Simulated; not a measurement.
# Cs2Rh3: a trial structure relaxed, part 2 of 3

Aim: relax a trial structure of Cs2Rh3 and see where it ends.

DFT PBE, scalar-relativistic, plane waves, PAW. The steps go on from the part before.

**3. Rough relaxation on the coarse mesh**

Input file input.yaml:

```yaml
crystal:
  lattice:
    - [5.64009232, 0.0, 0.0]
    - [0.0, 5.64009232, 0.0]
    - [0.0, 0.0, 5.64009232]
  atoms:
    - { symbol: Cs, position: [0.5, 0.5, 0.5] }
    - { symbol: Cs, position: [0.0, 0.0, 0.0] }
    - { symbol: Rh, position: [0.5, 0.0, 0.0] }
    - { symbol: Rh, position: [0.0, 0.5, 0.0] }
    - { symbol: Rh, position: [0.0, 0.0, 0.5] }
basis:
  ecutwfc: 420
kpoints:
  mp_grid: { grid: [4, 4, 4] }
hamiltonian:
  xc: pbe
scf:
  occupations: { method: gaussian, width: 0.1 }
  lower_state_search: "off"
output:
  forces: true
  stress: true
  eigenvalues: true
relax:
  adjacent_minimum: "off"
  f_tol: 0.04
  max_steps: 70
  cell: { stress_tol: 0.4 }
```

Command:

```
$ dft run input.yaml --threads 1 --pin off --max-ram 2560MiB --backend cpu --events-out ev --progress --plain --runs-dir out
```

The log of the run:

```text
Warning: RAYON_NUM_THREADS=1 ignored (pool sized by the plan → 1); use --threads N
Engine: dft, x86_64-unknown-linux-gnu
Pseudopotentials: kind: paw
Pseudopotential: Cs, paw, valence charge 9, recommended cutoff 420 eV (normal), Cs.paw
Pseudopotential: Rh, paw, valence charge 17, recommended cutoff 420 eV (normal), Rh.paw
Functional definition: PBE
  parameter kappa = 0.804
  parameter beta = 0.06672455060314922
  exchange = pbe_x(kappa = kappa, mu = beta*pi^2/3)
  correlation = pbe_c(beta = beta)
Crystal: 5 atoms, lattice volume = 179.415 Å³
Basis set: ecut = 420 eV, 3431 PW (Γ), exchange–correlation on 80×80×80 points (8 copies of the dense FFT grid, shifted against one another)
Bands: 42, of which v1, the nominal top of the filled ones, is band 35 counted from 1 (34 counted from 0)
Symmetry: 48 space group operations
Space group: Pm-3m (ITA 221), of the structure as read, at distance tolerance 5.6e-5 Å
k-points: 10 of 64
Non-local potential: Cs, projectors of the file, l = 0: 3, l = 1: 2, l = 2: 2, l = 3: 2
Non-local potential: Rh, projectors of the file, l = 0: 3, l = 1: 2, l = 2: 2, l = 3: 1
PAW form: soft (Blöchl's): semilocal exchange-correlation on the pseudo side does not see the compensation charge
PAW one-centre angular grid: Cs, 194 points (default); XC on 64 Gauss nodes
PAW one-centre angular grid: Rh, 590 points (default); XC on 64 Gauss nodes
Initial density: superposition of atomic densities (neutral atoms: chi_scale 0, normalization atom), corrected by the library's trained network
Initial wavefunctions: pseudopotential atomic-orbital guess
Functional: x = pbe(κ = 0.804, μ = 0.2195149727645171), c = pbe(β = 0.06672455060314922)
SCF iter   1: F=—  HF=-30541.119262 eV  |F-HF|=—  |Δ(HF+E_count)|=         —  Δρ=3.12e-2  dr2=1.90e0  ethr=1.77e-3  ⟨swp⟩=7.2  Hψ=1755  notcnv=0
preconditioner: auto → LDOS  [metal: Δε(μ)=0.042 eV  Ē_g=5.306 eV  σ=0.100 eV  W_gap=0.23  n_scr=32 (ndim 8)  ℏωp=17.8 eV  f_vac=0.032  D(μ)=17.34/eV (n_scr^D=250)  β→1.0]
SCF iter   2: F=—  HF=-30540.834453 eV  |F-HF|=—  |Δ(HF+E_count)|=   2.85e-1  Δρ=2.96e-2  dr2=6.55e-1  ethr=1.77e-3  ⟨swp⟩=3.0  Hψ=792  notcnv=0  defer=11
SCF iter   3: F=—  HF=-30540.776611 eV  |F-HF|=—  |Δ(HF+E_count)|=   5.78e-2  Δρ=1.49e-2  dr2=2.65e-1  ethr=9.49e-4  ⟨swp⟩=3.3  Hψ=791  notcnv=0  defer=11
SCF iter   4: F=—  HF=-30540.735641 eV  |F-HF|=—  |Δ(HF+E_count)|=   4.10e-2  Δρ=5.21e-3  dr2=3.86e-2  ethr=3.84e-4  ⟨swp⟩=1.0  Hψ=482  notcnv=0  defer=11
SCF iter   5: F=—  HF=-30540.729590 eV  |F-HF|=—  |Δ(HF+E_count)|=   6.05e-3  Δρ=4.99e-4  dr2=7.23e-4  ethr=5.60e-5  ⟨swp⟩=2.0  Hψ=430  notcnv=0  defer=11
SCF iter   6: F=—  HF=-30540.729626 eV  |F-HF|=—  |Δ(HF+E_count)|=   3.58e-5  Δρ=1.48e-4  dr2=1.55e-5  ethr=1.05e-6  ⟨swp⟩=2.1  Hψ=626  notcnv=0  defer=11
SCF iter   7: F=—  HF=-30540.729696 eV  |F-HF|=—  |Δ(HF+E_count)|=   6.97e-5  Δρ=3.17e-5  dr2=1.72e-6  ethr=2.24e-8  ⟨swp⟩=2.6  Hψ=705  notcnv=0  defer=11
SCF iter   8: F=—  HF=-30540.729697 eV  |F-HF|=—  |Δ(HF+E_count)|=   9.72e-7  Δρ=1.11e-5  dr2=1.46e-7  ethr=2.49e-9  ⟨swp⟩=2.1  Hψ=537  notcnv=0  defer=11
SCF iter   9: F=-30540.729697 eV  HF=-30540.729697 eV  |F-HF|=1.11e-9  |Δ(HF+E_count)|=   9.34e-8  Δρ=1.94e-6  dr2=3.50e-9  ethr=1.45e-10  ⟨swp⟩=10.5  Hψ=1665  notcnv=0
SCF 1 converged in 9 iterations: F = -30540.729697 eV  dr2 = 3.50e-9
relax step   1: F+E_penalty+E_count = -30540.72969687 eV  Δ(F+E_penalty+E_count) = +0.000e0 eV  max|allowed force component| = 3.839e-29 eV/Å  Δτ_max = 0.0000 Å  P = -4.643 GPa  Ω = 179.415 Å³  (9 SCF iters, dr2 threshold 1.00e-7 eV, accepted)
Crystal: 5 atoms, lattice volume = 158.887 Å³
Basis set: ecut = 420 eV, 3071 PW (Γ), exchange–correlation on 80×80×80 points (8 copies of the dense FFT grid, shifted against one another)
Initial density: handed on by an earlier stage of this run
Initial wavefunctions: those handed on with the density
iter 1 solved again at ethr=2.00e-4 eV; its pass at ethr=3.10e-3 eV (dr2=1.38e-1 eV) is discarded
SCF iter   1: F=—  HF=-30541.349421 eV  |F-HF|=—  |Δ(HF+E_count)|=         —  Δρ=1.06e-2  dr2=1.43e-1  ethr=2.00e-4  ⟨swp⟩=1.0  Hψ=2075  notcnv=0
preconditioner: auto → Kerker (q_TF=auto, 2.374 Å⁻¹)  [metal: Δε(μ)=0.009 eV  Ē_g=5.535 eV  σ=0.100 eV  W_gap=0.05  n_scr=32 (ndim 8)  ℏωp=18.9 eV  f_vac=0.002  D(μ)=11.85/eV (n_scr^D=146)]
SCF iter   2: F=—  HF=-30541.327381 eV  |F-HF|=—  |Δ(HF+E_count)|=   2.20e-2  Δρ=3.72e-3  dr2=3.31e-2  ethr=2.00e-4  ⟨swp⟩=1.0  Hψ=420  notcnv=0
SCF iter   3: F=—  HF=-30541.320466 eV  |F-HF|=—  |Δ(HF+E_count)|=   6.92e-3  Δρ=1.03e-3  dr2=4.49e-3  ethr=4.79e-5  ⟨swp⟩=1.8  Hψ=441  notcnv=0
SCF iter   4: F=—  HF=-30541.319186 eV  |F-HF|=—  |Δ(HF+E_count)|=   1.28e-3  Δρ=3.53e-4  dr2=6.61e-4  ethr=6.51e-6  ⟨swp⟩=2.0  Hψ=562  notcnv=0
SCF iter   5: F=—  HF=-30541.319064 eV  |F-HF|=—  |Δ(HF+E_count)|=   1.23e-4  Δρ=1.82e-4  dr2=1.57e-4  ethr=9.57e-7  ⟨swp⟩=1.7  Hψ=475  notcnv=0
SCF iter   6: F=—  HF=-30541.319014 eV  |F-HF|=—  |Δ(HF+E_count)|=   4.99e-5  Δρ=5.85e-5  dr2=1.37e-5  ethr=2.28e-7  ⟨swp⟩=2.1  Hψ=564  notcnv=0
SCF iter   7: F=—  HF=-30541.319012 eV  |F-HF|=—  |Δ(HF+E_count)|=   2.26e-6  Δρ=2.51e-5  dr2=1.21e-6  ethr=1.98e-8  ⟨swp⟩=2.0  Hψ=627  notcnv=0
SCF iter   8: F=-30541.319012 eV  HF=-30541.319012 eV  |F-HF|=2.08e-8  |Δ(HF+E_count)|=   1.71e-7  Δρ=5.02e-6  dr2=4.61e-8  ethr=7.25e-10  ⟨swp⟩=6.2  Hψ=1692  notcnv=0
SCF 2 converged in 8 iterations: F = -30541.319012 eV  dr2 = 4.61e-8
relax step   2: F+E_penalty+E_count = -30541.31901189 eV  Δ(F+E_penalty+E_count) = -5.893e-1 eV  max|allowed force component| = 1.367e-29 eV/Å  Δτ_max = 0.0000 Å  P = -4.292 GPa  Ω = 158.887 Å³  energy of the carried Pulay correction = +2.409e-3 eV  (8 SCF iters, dr2 threshold 5.00e-7 eV, accepted)
Crystal: 5 atoms, lattice volume = 135.897 Å³
Basis set: ecut = 420 eV, 2601 PW (Γ), exchange–correlation on 80×80×80 points (8 copies of the dense FFT grid, shifted against one another)
iter 1 solved again at ethr=2.30e-4 eV; its pass at ethr=3.10e-3 eV (dr2=1.59e-1 eV) is discarded
SCF iter   1: F=—  HF=-30541.804092 eV  |F-HF|=—  |Δ(HF+E_count)|=         —  Δρ=1.20e-2  dr2=1.58e-1  ethr=2.30e-4  ⟨swp⟩=1.1  Hψ=2307  notcnv=0
preconditioner: auto → Resta (q_TF=auto, 2.437 Å⁻¹)  ε∞=12.0  [insulator: Δε(μ)=0.120 eV  Ē_g=6.147 eV  σ=0.100 eV  W_gap=0.54  n_scr=26 (ndim 8)  ℏωp=20.4 eV  f_vac=0.000  D(μ)=7.20/eV (n_scr^D=80)  ε∞_Penn≈12.0]
SCF iter   2: F=—  HF=-30541.774589 eV  |F-HF|=—  |Δ(HF+E_count)|=   2.95e-2  Δρ=4.27e-3  dr2=3.08e-2  ethr=2.29e-4  ⟨swp⟩=1.1  Hψ=421  notcnv=0
preconditioner: auto → Kerker (q_TF=auto, 2.437 Å⁻¹)  [metal: Δε(μ)=0.071 eV  Ē_g=6.169 eV  σ=0.100 eV  W_gap=0.37  n_scr=26 (ndim 8)  ℏωp=20.4 eV  f_vac=0.000  D(μ)=6.99/eV (n_scr^D=80)]
SCF iter   3: F=—  HF=-30541.766323 eV  |F-HF|=—  |Δ(HF+E_count)|=   8.27e-3  Δρ=1.07e-3  dr2=2.42e-3  ethr=4.47e-5  ⟨swp⟩=2.2  Hψ=534  notcnv=0
SCF iter   4: F=—  HF=-30541.765381 eV  |F-HF|=—  |Δ(HF+E_count)|=   9.42e-4  Δρ=2.05e-4  dr2=1.04e-4  ethr=3.51e-6  ⟨swp⟩=2.1  Hψ=562  notcnv=0
SCF iter   5: F=—  HF=-30541.765346 eV  |F-HF|=—  |Δ(HF+E_count)|=   3.51e-5  Δρ=8.38e-5  dr2=2.47e-5  ethr=1.50e-7  ⟨swp⟩=2.0  Hψ=612  notcnv=0
SCF iter   6: F=—  HF=-30541.765342 eV  |F-HF|=—  |Δ(HF+E_count)|=   3.42e-6  Δρ=3.66e-5  dr2=3.68e-6  ethr=3.57e-8  ⟨swp⟩=2.0  Hψ=485  notcnv=0
SCF iter   7: F=-30541.765341 eV  HF=-30541.765341 eV  |F-HF|=6.97e-8  |Δ(HF+E_count)|=   9.37e-7  Δρ=1.21e-5  dr2=2.99e-7  ethr=7.25e-10  ⟨swp⟩=4.5  Hψ=1828  notcnv=0
SCF 3 converged in 7 iterations: F = -30541.765341 eV  dr2 = 2.99e-7
relax step   3: F+E_penalty+E_count = -30541.76534143 eV  Δ(F+E_penalty+E_count) = -4.463e-1 eV  max|allowed force component| = 1.749e-29 eV/Å  Δτ_max = 0.0000 Å  P = -0.933 GPa  Ω = 135.897 Å³  energy of the carried Pulay correction = +5.482e-3 eV  (7 SCF iters, dr2 threshold 5.00e-7 eV, accepted)
Crystal: 5 atoms, lattice volume = 130.657 Å³
Basis set: ecut = 420 eV, 2517 PW (Γ), exchange–correlation on 80×80×80 points (8 copies of the dense FFT grid, shifted against one another)
iter 1 solved again at ethr=1.12e-5 eV; its pass at ethr=3.10e-3 eV (dr2=7.73e-3 eV) is discarded
SCF iter   1: F=—  HF=-30541.771167 eV  |F-HF|=—  |Δ(HF+E_count)|=         —  Δρ=2.77e-3  dr2=9.02e-3  ethr=1.12e-5  ⟨swp⟩=2.1  Hψ=2140  notcnv=0
preconditioner: auto → Resta (q_TF=auto, 2.453 Å⁻¹)  ε∞=9.9  [insulator: Δε(μ)=0.181 eV  Ē_g=7.151 eV  σ=0.100 eV  W_gap=0.60  n_scr=26 (ndim 8)  ℏωp=21.3 eV  f_vac=0.000  D(μ)=6.86/eV (n_scr^D=80)  ε∞_Penn≈9.9]
SCF iter   2: F=—  HF=-30541.769473 eV  |F-HF|=—  |Δ(HF+E_count)|=   1.69e-3  Δρ=1.07e-3  dr2=1.68e-3  ethr=1.12e-5  ⟨swp⟩=1.7  Hψ=537  notcnv=0
SCF iter   3: F=—  HF=-30541.768996 eV  |F-HF|=—  |Δ(HF+E_count)|=   4.77e-4  Δρ=2.50e-4  dr2=1.02e-4  ethr=2.43e-6  ⟨swp⟩=2.1  Hψ=518  notcnv=0
SCF iter   4: F=—  HF=-30541.768929 eV  |F-HF|=—  |Δ(HF+E_count)|=   6.79e-5  Δρ=5.16e-5  dr2=1.84e-6  ethr=1.48e-7  ⟨swp⟩=2.4  Hψ=587  notcnv=0
SCF iter   5: F=—  HF=-30541.768929 eV  |F-HF|=—  |Δ(HF+E_count)|=   5.01e-7  Δρ=1.86e-5  dr2=5.03e-7  ethr=2.66e-9  ⟨swp⟩=2.0  Hψ=630  notcnv=0
SCF iter   6: F=-30541.768929 eV  HF=-30541.768929 eV  |F-HF|=2.80e-8  |Δ(HF+E_count)|=   1.34e-7  Δρ=4.84e-6  dr2=5.96e-8  ethr=7.25e-10  ⟨swp⟩=5.1  Hψ=1436  notcnv=0
SCF 4 converged in 6 iterations: F = -30541.768929 eV  dr2 = 5.96e-8
relax step   4: F+E_penalty+E_count = -30541.76892918 eV  Δ(F+E_penalty+E_count) = -3.588e-3 eV  max|allowed force component| = 1.683e-29 eV/Å  Δτ_max = 0.0000 Å  P = +0.859 GPa  Ω = 130.657 Å³  energy of the carried Pulay correction = +6.247e-3 eV  (6 SCF iters, dr2 threshold 5.00e-7 eV, accepted)
Crystal: 5 atoms, lattice volume = 132.919 Å³
Basis set: ecut = 420 eV, 2553 PW (Γ), exchange–correlation on 80×80×80 points (8 copies of the dense FFT grid, shifted against one another)
iter 1 solved again at ethr=2.05e-6 eV; its pass at ethr=3.10e-3 eV (dr2=1.41e-3 eV) is discarded
SCF iter   1: F=—  HF=-30541.775055 eV  |F-HF|=—  |Δ(HF+E_count)|=         —  Δρ=1.19e-3  dr2=1.71e-3  ethr=2.05e-6  ⟨swp⟩=2.0  Hψ=2070  notcnv=0
preconditioner: auto → Kerker (q_TF=auto, 2.446 Å⁻¹)  [metal: Δε(μ)=0.100 eV  Ē_g=7.093 eV  σ=0.100 eV  W_gap=0.45  n_scr=26 (ndim 8)  ℏωp=21.1 eV  f_vac=0.000  D(μ)=6.75/eV (n_scr^D=80)]
SCF iter   2: F=—  HF=-30541.774758 eV  |F-HF|=—  |Δ(HF+E_count)|=   2.97e-4  Δρ=4.94e-4  dr2=3.76e-4  ethr=2.05e-6  ⟨swp⟩=1.1  Hψ=421  notcnv=0
SCF iter   3: F=—  HF=-30541.774619 eV  |F-HF|=—  |Δ(HF+E_count)|=   1.38e-4  Δρ=1.29e-4  dr2=3.47e-5  ethr=5.45e-7  ⟨swp⟩=2.0  Hψ=472  notcnv=0
SCF iter   4: F=—  HF=-30541.774606 eV  |F-HF|=—  |Δ(HF+E_count)|=   1.34e-5  Δρ=3.53e-5  dr2=1.79e-6  ethr=5.02e-8  ⟨swp⟩=2.6  Hψ=626  notcnv=0
iter 5 did not close the SCF: its close was put off for the readings that it lacked (scf_convergence_deferred on its scf_iter line)
SCF iter   5: F=-30541.774606 eV  HF=-30541.774606 eV  |F-HF|=5.81e-8  |Δ(HF+E_count)|=   4.42e-8  Δρ=1.31e-5  dr2=3.47e-7  ethr=2.59e-9  ⟨swp⟩=2.0  Hψ=567  notcnv=0
SCF iter   6: F=-30541.774606 eV  HF=-30541.774606 eV  |F-HF|=4.74e-8  |Δ(HF+E_count)|=   5.91e-8  Δρ=5.02e-6  dr2=7.54e-8  ethr=5.03e-10  ⟨swp⟩=2.5  Hψ=1447  notcnv=0
SCF 5 converged in 6 iterations: F = -30541.774606 eV  dr2 = 7.54e-8
relax step   5: F+E_penalty+E_count = -30541.77460599 eV  Δ(F+E_penalty+E_count) = -5.677e-3 eV  max|allowed force component| = 5.375e-29 eV/Å  Δτ_max = 0.0000 Å  P = +0.012 GPa  Ω = 132.919 Å³  energy of the carried Pulay correction = +5.913e-3 eV  (6 SCF iters, dr2 threshold 5.00e-7 eV, accepted)
Basis set: ecut = 420 eV, 2553 PW (Γ), exchange–correlation on 72×72×72 points (8 copies of the dense FFT grid, shifted against one another)
Initial wavefunctions: pseudopotential atomic-orbital guess (no wavefunctions were taken with the density)
iter 1 solved again at ethr=2.74e-6 eV; its pass at ethr=3.10e-3 eV (dr2=1.89e-3 eV) is discarded
SCF iter   1: F=—  HF=-30541.766878 eV  |F-HF|=—  |Δ(HF+E_count)|=         —  Δρ=5.47e-4  dr2=5.83e-5  ethr=2.74e-6  ⟨swp⟩=2.9  Hψ=2682  notcnv=0
preconditioner: auto → Kerker (q_TF=auto, 2.446 Å⁻¹)  [metal: Δε(μ)=0.108 eV  Ē_g=7.088 eV  σ=0.100 eV  W_gap=0.48  n_scr=26 (ndim 8)  ℏωp=21.1 eV  f_vac=0.000  D(μ)=6.78/eV (n_scr^D=80)]
SCF iter   2: F=—  HF=-30541.766958 eV  |F-HF|=—  |Δ(HF+E_count)|=   8.02e-5  Δρ=2.72e-4  dr2=1.27e-5  ethr=8.46e-8  ⟨swp⟩=2.4  Hψ=743  notcnv=0
SCF iter   3: F=—  HF=-30541.766980 eV  |F-HF|=—  |Δ(HF+E_count)|=   2.21e-5  Δρ=3.43e-5  dr2=2.11e-7  ethr=1.84e-8  ⟨swp⟩=2.0  Hψ=763  notcnv=0
SCF iter   4: F=—  HF=-30541.766976 eV  |F-HF|=—  |Δ(HF+E_count)|=   3.89e-6  Δρ=3.63e-6  dr2=1.02e-8  ethr=3.06e-10  ⟨swp⟩=2.0  Hψ=763  notcnv=0
iter 5 did not close the SCF: its close was put off for the readings that it lacked (scf_convergence_deferred on its scf_iter line)
SCF iter   5: F=-30541.766976 eV  HF=-30541.766976 eV  |F-HF|=3.42e-10  |Δ(HF+E_count)|=   5.73e-9  Δρ=5.65e-7  dr2=9.94e-10  ethr=1.48e-11  ⟨swp⟩=2.4  Hψ=570  notcnv=0
SCF iter   6: F=-30541.766976 eV  HF=-30541.766976 eV  |F-HF|=4.73e-11  |Δ(HF+E_count)|=  6.55e-11  Δρ=1.97e-7  dr2=1.46e-10  ethr=1.44e-12  ⟨swp⟩=2.2  Hψ=1313  notcnv=0
SCF 6 converged in 6 iterations: F = -30541.766976 eV  dr2 = 1.46e-10
relax step   6: F+E_penalty+E_count = -30541.76697650 eV  Δ(F+E_penalty+E_count) = +7.629e-3 eV  max|allowed force component| = 5.732e-29 eV/Å  Δτ_max = 0.0000 Å  P = +0.007 GPa  Ω = 132.919 Å³  stress off target by 6.93e-3 GPa  SCF on the basis re-selected at this cell (its energy is not comparable with the rows above)  (6 SCF iters)
basis re-selected at this cell: Δ(F+E_penalty+E_count) = +7.629e-3 eV, ΔP = -0.005 GPa vs the last step (what re-selecting the basis moved, of the pressure what is left beyond the Pulay correction that the steps carried, after the strain that the cell walked since its last selection, with what the two solves' SCF thresholds leave and, on support functions, any second-order correction that the steps lacked; it is no measure of the basis error at this ecutwfc). The dense FFT grid was sized anew with the basis: this SCF ran on 36×36×36 points, the steps before it on 40×40×40, so part of this shift can come from that change (see relax.cell in the input reference). This SCF's stress stands 6.93e-3 GPa from its target on what of the cell is left free (relax.cell.stress_tol is 4.00e-1 GPa) and its largest allowed force component is 5.73e-29 eV/Å (relax.f_tol is 4.00e-2 eV/Å): within both
SCF converged after 6 iterations
Free energy (F): -30541.766976 eV
Harris-Foulkes:  -30541.766976 eV  (|F-HF|=4.73e-11)
Internal energy: -30541.733100 eV  (E = F + TS)
E sigma→0 (E₀):  -30541.750038 eV
Entropy (-TS):   -0.033876 eV (-6.775 meV/atom)
Fermi energy:    10.722685 eV
--- Per-component energies (eV) ---
  E_band       = -755.999210
  E_kinetic    = 2034.356958
  E_local      = -8418.910678  (includes V_loc(G=0)·N_el)
  E_nonlocal   = 1147.835077
  E_hartree    = 3221.596722
  E_xc         = -1013.813229
  E_vxc        = -1088.268138  (∫ρ·V_xc dr)
  E_paw        = -20906.946707  (= ΣΔE_a)
  E_vpaw       = -874.208156  (= ΣTr[D̂ρ^β])
  E_aug_tail   = 0.002743  (compensation charges beyond the density's cutoff)
  E_ewald      = -6605.853986
  E_smearing   = -0.033876  (= −TS)
  E_closure    = -0.000000  (closes the sum)
  Σ components = -30541.766976   (vs F -30541.766976, Δ=0.00e0)
--- Forces (eV/Å), atoms counted from 1 ---
  atom   1  Cs    -0.00000000     0.00000000    -0.00000000
  atom   2  Cs    -0.00000000     0.00000000     0.00000000
  atom   3  Rh     0.00000000    -0.00000000    -0.00000000
  atom   4  Rh    -0.00000000     0.00000000    -0.00000000
  atom   5  Rh    -0.00000000     0.00000000     0.00000000
  max |Σ_I F_I| component: 6.05e-29 eV/Å
--- Stress (GPa, compression-positive) ---
        0.006934      -0.000000       0.000000
       -0.000000       0.006934       0.000000
        0.000000       0.000000       0.006934
  P = ⅓ Tr σ = 0.0069 GPa (0.069 kbar)
--- Band table (eV; the first three rows and the last of 10) ---
  k-point 0: bands = ["-66.1124", "-66.1103", "-66.1103", "-34.5131", "-34.5131", "-34.5131", "-33.9327", "-33.9327", "-33.9327", "-33.9304", "-33.9304", "-33.9304", "-12.0125", "-10.2290", "1.1659", "1.1659", "1.1659", "2.9096", "2.9096", "2.9096", "7.9409", "7.9409", "7.9409", "8.2421", "8.3820", "8.3820", "9.0702", "9.0702", "10.1195", "10.1195", "10.1195", "10.4316", "10.4316", "10.4316", "10.8191", "10.8856", "12.8840", "12.8840", "15.8670", "15.8670", "15.8670", "17.0906"]
  k-point 1: bands = ["-66.1121", "-66.1106", "-66.1103", "-34.5131", "-34.5131", "-34.5130", "-33.9329", "-33.9324", "-33.9324", "-33.9307", "-33.9307", "-33.9304", "-11.9549", "-10.2260", "0.6188", "1.1399", "1.1399", "2.7105", "2.8653", "2.8653", "7.9899", "8.3072", "8.3072", "8.4083", "8.6846", "9.1283", "9.2927", "9.2995", "10.0409", "10.2053", "10.2053", "10.2366", "10.2366", "10.4319", "10.7114", "11.1185", "12.6914", "12.9498", "15.1218", "15.1218", "15.3686", "15.8800"]
  k-point 2: bands = ["-66.1117", "-66.1111", "-66.1103", "-34.5130", "-34.5130", "-34.5128", "-33.9330", "-33.9316", "-33.9316", "-33.9316", "-33.9316", "-33.9305", "-11.8958", "-10.2232", "0.1465", "1.1138", "1.1138", "2.5442", "2.8243", "2.8243", "8.0427", "8.4295", "8.8259", "8.8259", "9.1937", "9.4863", "9.6259", "9.6708", "9.8287", "9.8287", "9.9587", "10.3668", "10.3668", "10.3996", "10.4322", "11.0620", "13.0734", "13.3640", "14.4483", "14.4921", "14.4921", "15.7666"]
  k-point 9: bands = ["-66.1111", "-66.1111", "-66.1111", "-34.5442", "-34.4970", "-34.4970", "-33.9396", "-33.9396", "-33.9396", "-33.9236", "-33.9236", "-33.9236", "-11.6600", "-10.2109", "0.0219", "0.0219", "0.0219", "2.6763", "2.6763", "2.6763", "8.8559", "8.8559", "8.8559", "9.3300", "9.3300", "9.3300", "9.4067", "10.4022", "10.4022", "10.6233", "10.6233", "10.6233", "11.1666", "11.1666", "11.1666", "12.3864", "12.3864", "12.3864", "14.3017", "14.3017", "14.3017", "15.2977"]
--- Relaxed structure (5 steps of the walk, 5 accepted, 1 SCFs on fresh bases) ---
  F+E_penalty+E_count = -30541.76697650 eV   max|allowed force component| = 5.732e-29 eV/Å   (the final SCF, on the basis selected at the relaxed cell)
  cell:  # Å, volume = 132.9186 Å³
    - [5.103426603372784, -5.713592168348799e-33, -1.2839532962581571e-33]
    - [-5.713592168348799e-33, 5.103426603372784, 2.5679065925163143e-34]
    - [-7.7037197775489426e-34, 2.5679065925163143e-34, 5.103426603372784]
  atoms:
    - { symbol: Cs, position: [0.49999999999999994, 0.49999999999999994, 0.49999999999999994] }
    - { symbol: Cs, position: [6.82942702041484e-35, 8.53678377544e-37, -3.130154050996912e-36] }
    - { symbol: Rh, position: [0.49999999999999994, 1.3658854040931786e-35, 5.4066297244806125e-36] }
    - { symbol: Rh, position: [4.2683918877464806e-35, 0.49999999999999994, 3.983832428543757e-36] }
    - { symbol: Rh, position: [2.56103513267504e-35, 6.544867561058518e-36, 0.49999999999999994] }
```

It took 21 s on 1 thread of Intel Xeon Platinum 8488C (Sapphire Rapids), shared host; peak memory 0.47 GiB.

Step by step:

```
step  energy from step 1 (eV/cell)  largest force component (eV/Å)  pressure (GPa)  volume (Å³)
   1                        0.0000                          0.0000           -4.64       179.41
   2                       -0.5893                          0.0000           -4.29       158.89
   3                       -1.0356                          0.0000           -0.93       135.90
   4                       -1.0392                          0.0000            0.86       130.66
   5                       -1.0449                          0.0000            0.01       132.92
   6                       -1.0373                          0.0000            0.01       132.92
```

Step 1 is the start. Step 6 repeats the geometry before it on a plane-wave basis chosen anew for that cell, so its energy need not be comparable with the rows above.

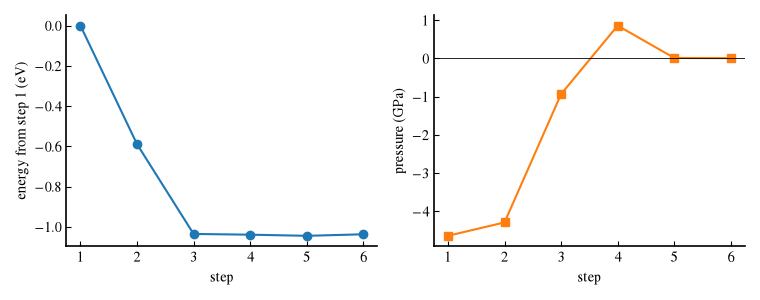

Energy and pressure along the relaxation.

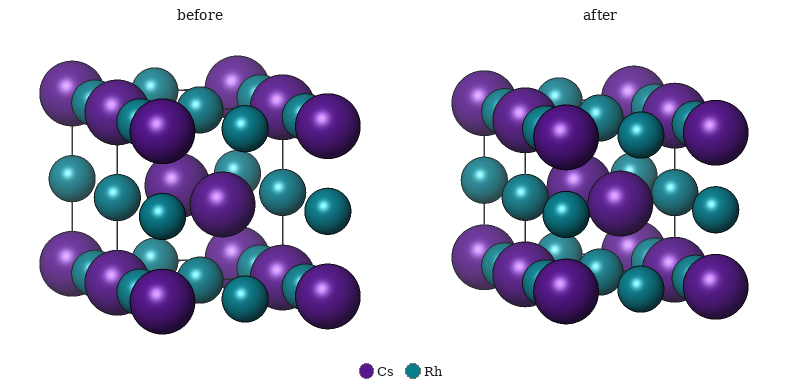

Before and after, at one scale.

|  | before | after | change |
| --- | --- | --- | --- |
| a (Å) | 5.640 | 5.103 | -9.5 % |
| b (Å) | 5.640 | 5.103 | -9.5 % |
| c (Å) | 5.640 | 5.103 | -9.5 % |
| volume (Å³/atom) | 35.88 | 26.58 | -25.9 % |
| shortest distance (Å) | 2.820 | 2.552 | -9.5 % |
| space group (0.01 Å) | Pm-3m | Pm-3m | same |

Forces and stress were held to the start's 48 operations: a distortion of lower symmetry was not tested.

(Part 2 of 3 ends here.)
